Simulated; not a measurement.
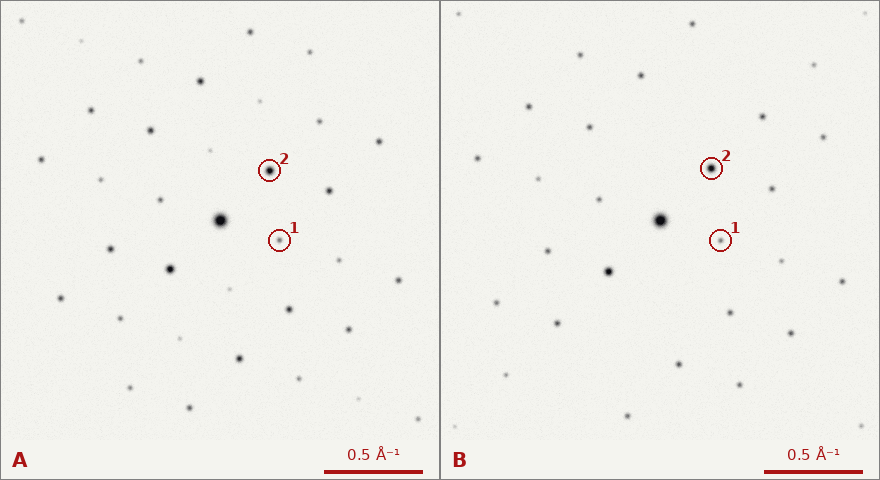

Kinematic electron diffraction patterns (120 kV, B = 0.5 Å², same scale) along [111] of the run's own cell, for the start and the end of one relaxation of RuCl2 with DFT PBE, scalar-relativistic, plane waves, PAW. k mesh 12×12×6. The start is a generated model structure, and the relaxation ends in the nearest stationary point of its symmetry, not necessarily the ground state. Spot 1 is -1 1 0 and spot 2 is -1 0 1 in both.

Start structure:

```
CELL_PARAMETERS angstrom
3.52634 0.00000 0.00000
-1.76317 3.05390 0.00000
0.00000 0.00000 5.68871
ATOMIC_POSITIONS crystal
Ru 0.00000 0.00000 0.00000
Cl 0.33333 0.66667 0.25200
Cl 0.66667 0.33333 0.74800
```

Question: Which pattern belongs to the start structure, and which to the relaxed one?

Answer: B is the start: its cell gives d(1) = 3.054 Å, d(2) = 2.691 Å and an angle of 63.9°. A is the relaxed structure, with d(1) = 3.117 Å (+2.1 %), d(2) = 2.797 Å (+4.0 %) and 63.3°.

Question: Name reflections whose intensity changes strongly on relaxation.

Answer: 2 -1 -1 goes from 11 to 28 % of the strongest spot; 0 2 -2 goes from 14 to 34 % of the strongest spot; 2 0 -2 goes from 15 to 5.8 % of the strongest spot.

Question: Summarise the relaxation behind the change.

Answer: The volume changed by +16.1 % to 23.72 Å³ an atom; with the mean shift removed, the atoms moved by up to 0.38 Å relative to the cell; the space group stayed P-3m1 (No. 164); the free energy fell by 110 meV an atom. Relaxed cell: a = 3.599 Å, b = 3.599 Å, c = 6.342 Å, α = 90.00°, β = 90.00°, γ = 120.00°.

The PBE cell relaxation behind this (3 atoms in its input) took 37 s of wall time on 2 threads of Arm Neoverse V2, with a peak memory of 0.41 GiB. Launch command: `dft run input.yaml --threads 2 --pin off --max-ram 2662MiB --backend cpu --events-out ev --progress --plain --runs-dir out`. The host was shared, so the time is rough. The program was a development build.
